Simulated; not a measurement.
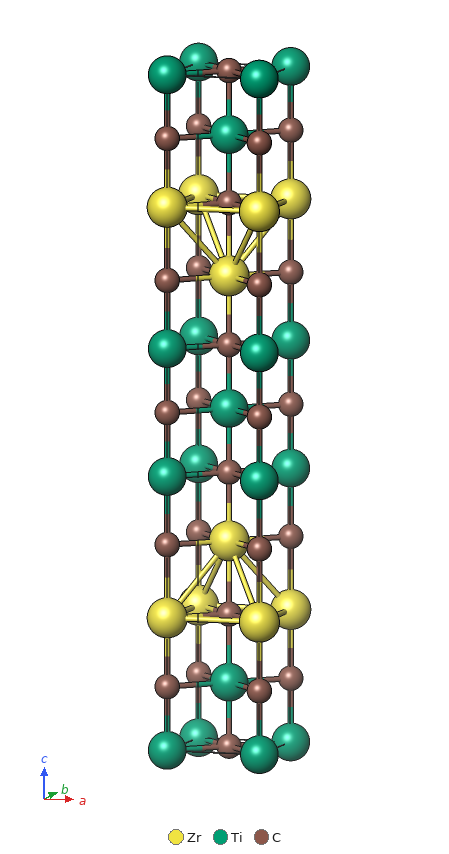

A ball-and-stick picture of a crystal structure, seen slightly off an axis. The lines enclose the conventional unit cell; boundary atoms appear with their images. Cell: a = 3.20 Å, b = 3.20 Å, c = 22.40 Å, α = 90.00°, β = 90.00°, γ = 90.00°.

The structure was taken from a structure type filled with these elements by a generator (whether the compound takes this form wasn't checked). Earlier steps of the study, as a rule a relaxation of our own, may have changed the cell and positions, so they can lie some per cent off the listed ones. It went into a calculation with the program.

Q: Characterise what is shown.

A: Its composition is Zr2Ti3C5. The structure has I4/mmm (No. 139) symmetry and a body-centred tetragonal lattice. Atoms per cell: 20 (4 Zr, 6 Ti, 10 C).

Level of theory: DFT PBE, scalar-relativistic, plane waves, PAW. Settings were a 420 eV plane-wave basis, k-points about 0.17 Å⁻¹ apart, Gaussian smearing of 0.1 eV, no spin polarisation.

Q: Does it come out as a metal, or with a gap?

A: A metal: bands cross the Fermi level.

Q: How charged are the atoms, by the Bader scheme?

A: Zr +1.87 e; Ti +1.70 e; C -1.83 to -1.71 e.

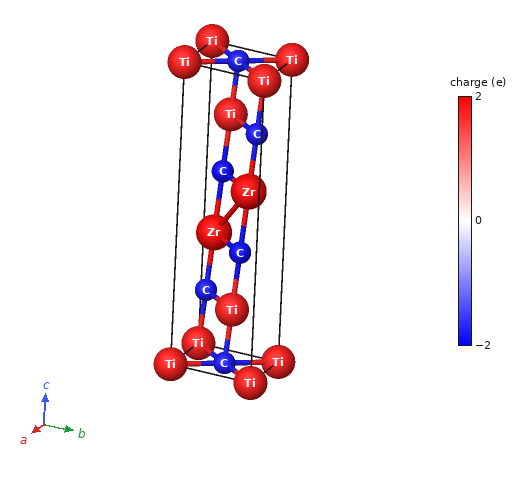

The atoms coloured by those charges. The run's cell of 10 atoms is drawn in a reduced setting, so axes and origin can differ from the first picture.

Q: Is this the optimised geometry for these settings?

A: Yes. All forces vanish to within 0.01 eV/Å. The pressure is 0.0 GPa, close to zero.

Time and hardware: the PBE single point behind this (10 atoms in its input) needed 2.4 min on 4 threads of Arm Neoverse V1, with a peak memory of 3 GiB. Command: `dft run input.yaml --threads 4 --pin off --max-ram 8192MiB --backend cpu --events-out ev --progress --plain --runs-dir out`. The host was shared, and the program was a development build.
